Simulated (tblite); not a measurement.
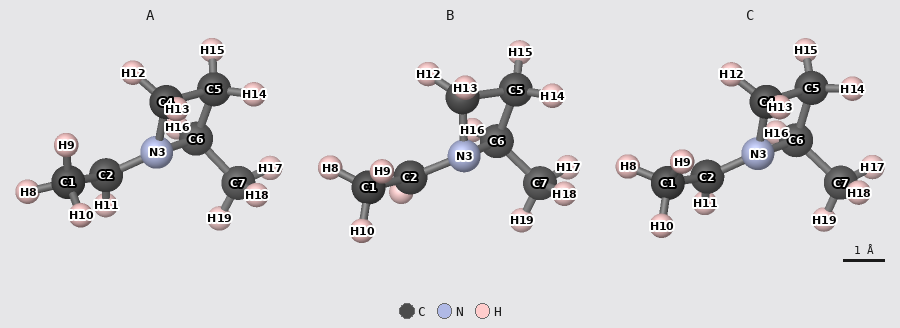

3 geometries from one relaxation of C6H12N (multiplicity 2), in shuffled order. The picture is a ball-and-stick view, seen at a tilt.

The calculation used GFN2-xTB geometry optimisation, gas phase (tblite 0.8.0). 

> Order the frames from highest to lowest energy.

B, C, A. They are steps 0, 78, 131, at +11.1 kcal/mol, +0.47 kcal/mol relative to the last. After 131 geometry steps the energy has fallen by 11.1 kcal/mol. The largest move after the best rigid fit is that of H9, 0.88 Å. By element the largest moves are H 0.88 Å, N 0.32 Å, C 0.20 Å. Near-neighbour distances that change, for instance: C2–N3 1.460 → 1.386 Å, N3–C6 1.500 → 1.458 Å, N3–C4 1.481 → 1.457 Å, C1–H10 1.084 → 1.099 Å. Bond angles that change, for instance: C2–N3–C4 112.5° → 125.2°, C2–N3–C6 112.8° → 124.5°, N3–C2–H11 120.7° → 114.1°. Groups turn about C1–C2 by about 25°. The run took 0.73 s on 1 thread of Arm Neoverse V1, on a shared host.
